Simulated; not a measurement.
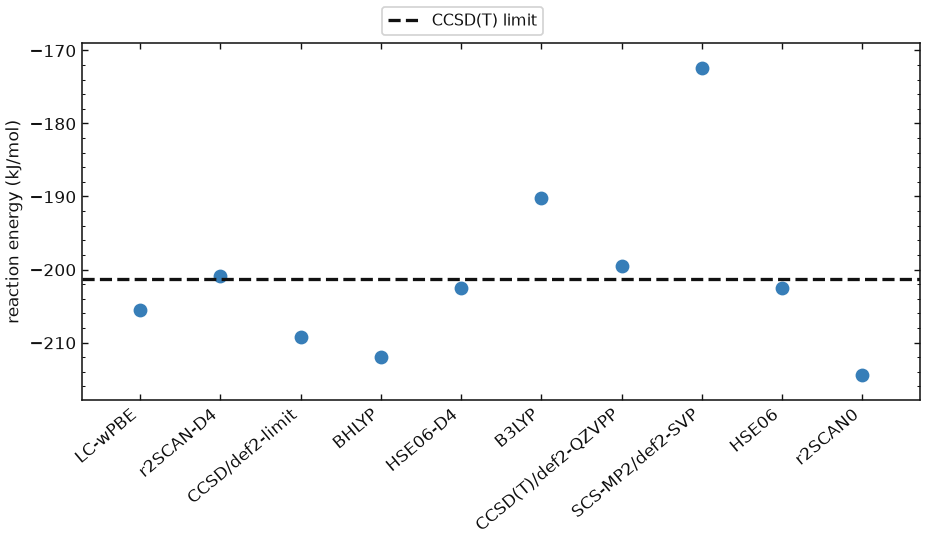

Electronic reaction energy of Li₂O ([Li][O][Li]) + HBr (Br) → LiBr ([Li][Br]) + LiHO ([Li][OH]) (SMILES in brackets) at several levels (functionals in def2-TZVPP unless a basis is named), isolated molecules at PBE0-D4 triple-zeta geometries, minima by their frequencies, no zero-point or thermal terms. The line is frozen-core CCSD(T) at the basis limit (MP2 extrapolated from triple and quadruple zeta, plus CCSD(T) less MP2 in a smaller set). No dispersion term is added to LC-wPBE, BHLYP, B3LYP, HSE06 and r2SCAN0. The distance of CCSD(T)/def2-QZVPP and SCS-MP2/def2-SVP to the limit includes basis error. The limit lies 5.8 kJ/mol from CCSD(T)/def2-TZVPP, so the line itself is uncertain by a part of that.

Q: What do zero-point energy and temperature add?

A: Zero-point change 9.1 kJ/mol; at 298.15 K and 1 bar the CCSD(T) limit plus thermal terms gives an enthalpy of reaction of −193.6 and a free energy of −195.1 kJ/mol (harmonic PBE0-D4 modes, ideal gas).

Q: What range do the values span, the line included?

A: From −214.5 kJ/mol (r2SCAN0) to −172.4 kJ/mol (SCS-MP2/def2-SVP).

Known limits of this run: no scalar relativity up to krypton; outer-core shells are correlated without core-valence functions, which makes the correlated values less sure.
